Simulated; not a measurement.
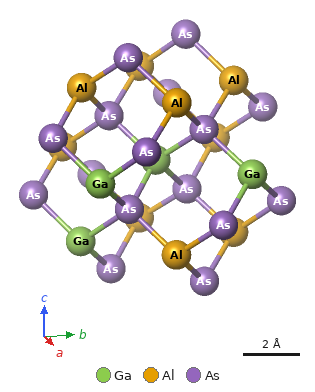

This is the input geometry for a relaxation of crystalline Ga₈Al₂₄As₃₂ (a generated structure, set up in P1). Style: ball-and-stick. Shown: the atoms within 5.0 Å of the atom that moves most (axes of the cell of the calculation), slightly off an axis.

Computed with DFT, PBEsol, PAW, plane waves.

Set-up: plane-wave cutoff 420 eV; k-point mesh 1 × 1 × 1; mesh shifted by (0.25, 0.25, 0.25); no spin polarisation; cell relaxed at fixed shape; force threshold 0.03 eV/Å; at most 80 steps.

```
CELL_PARAMETERS angstrom
11.34115 0.00000 0.00000
0.00000 11.34115 0.00000
0.00000 0.00000 11.34115
ATOMIC_POSITIONS crystal
Ga 0.99864 0.99946 0.99884
Ga 0.50018 0.99413 0.00269
Ga 0.49952 0.49890 0.99947
Ga 0.50053 0.50211 0.50274
Ga 0.75266 0.24909 0.00056
Ga 0.75031 0.75115 0.99785
Ga 0.75085 0.74634 0.50032
Ga 0.49876 0.74836 0.74965
Al 0.00090 0.00092 0.50237
Al 0.99808 0.49883 0.00123
Al 0.99865 0.50132 0.50055
Al 0.50140 0.00189 0.49871
Al 0.24918 0.25049 0.00122
Al 0.24955 0.24981 0.49861
Al 0.24926 0.74981 0.00094
Al 0.25343 0.74938 0.49905
Al 0.74662 0.24912 0.50195
Al 0.24987 0.00212 0.25018
Al 0.24845 0.00194 0.75256
Al 0.24844 0.50025 0.25211
Al 0.25042 0.50046 0.74992
Al 0.74932 0.00185 0.24860
Al 0.74936 0.00080 0.75019
Al 0.74781 0.50239 0.24968
Al 0.74997 0.50081 0.75010
Al 0.99947 0.24895 0.25138
Al 0.99476 0.25217 0.75013
Al 0.00137 0.74889 0.25075
Al 0.99921 0.75135 0.75200
Al 0.50198 0.24925 0.24861
Al 0.49906 0.24961 0.75071
Al 0.49885 0.75146 0.25343
As 0.12406 0.12591 0.12318
As 0.12540 0.12645 0.61973
As 0.12476 0.62322 0.12511
As 0.12513 0.62429 0.62512
As 0.62459 0.12221 0.12463
As 0.62561 0.12318 0.62704
As 0.62457 0.62732 0.12452
As 0.62266 0.62631 0.62469
As 0.37510 0.37602 0.12422
As 0.37294 0.37637 0.62462
As 0.37720 0.87149 0.12558
As 0.37900 0.87730 0.62417
As 0.87282 0.37283 0.12491
As 0.87438 0.37382 0.62485
As 0.87455 0.87233 0.12457
As 0.87428 0.87427 0.62571
As 0.37507 0.12368 0.37755
As 0.37478 0.12750 0.87012
As 0.37612 0.62733 0.37442
As 0.37311 0.62492 0.87935
As 0.87299 0.12483 0.37812
As 0.87486 0.12413 0.86981
As 0.87298 0.62330 0.37484
As 0.87291 0.62603 0.87454
As 0.12656 0.37574 0.37295
As 0.12602 0.37528 0.87582
As 0.12542 0.87260 0.37560
As 0.12861 0.87707 0.87364
As 0.62633 0.37435 0.37547
As 0.62340 0.37609 0.87581
As 0.62538 0.87323 0.37446
As 0.62875 0.87636 0.87808
```

> Where does the relaxation end?

The largest move is that of Ga2, 0.076 Å along [0 3 −1]. By element the largest moves are Ga 0.076 Å, As 0.066 Å, Al 0.060 Å. The cell stays as it was. Among the contacts that change: Ga2–As50 2.563 → 2.456 Å, Ga8–As64 2.530 → 2.453 Å, Al19–As60 2.396 → 2.453 Å, Al19–As44 2.512 → 2.455 Å. Among the angles between lasting bonds that change: Al19–As50–Al31 112.1° → 109.6°, As37–Ga2–As50 107.5° → 109.8°, Ga2–As64–Ga8 107.5° → 109.7°. The space group stays P1 (No. 1). Over 3 geometry steps the energy falls by 6.2 meV per atom. The largest force component goes from 0.9 to 0.013 eV/Å. The pressure goes from 0.11 to 0.00 GPa. Cost: 8 s on 1 × NVIDIA GB300 Max-Q with 8 threads of Arm Neoverse-V2, peak memory 2.3 GiB.

The end point in the same view:

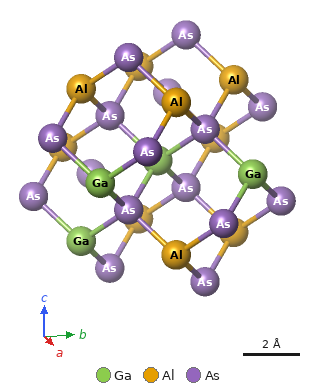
